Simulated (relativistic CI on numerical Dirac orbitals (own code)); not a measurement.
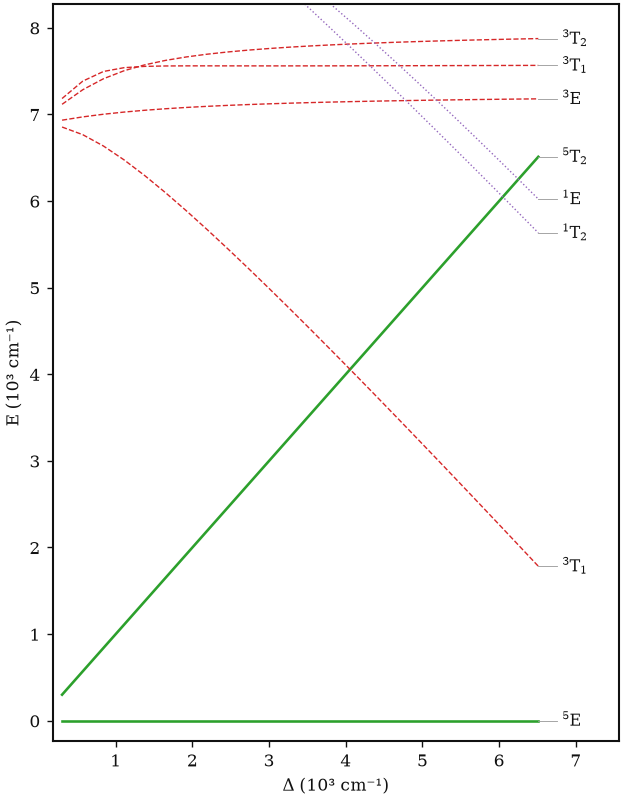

Energies of the terms of d⁶ in a tetrahedral field as Δ is swept, with B = 300 cm⁻¹, C = 1,420 cm⁻¹. Parametric ligand-field model of a d shell (Racah B and C, crystal field, no spin-orbit coupling), computed by exact diagonalisation. Parity subscripts are left off.

What does the diagram show?

Answer. The ground term is ⁵E over the whole range. At Δ = 6,240 cm⁻¹ the lowest spin-allowed transitions from ⁵E go to ⁵T₂ at 6,240 cm⁻¹ (1600 nm).
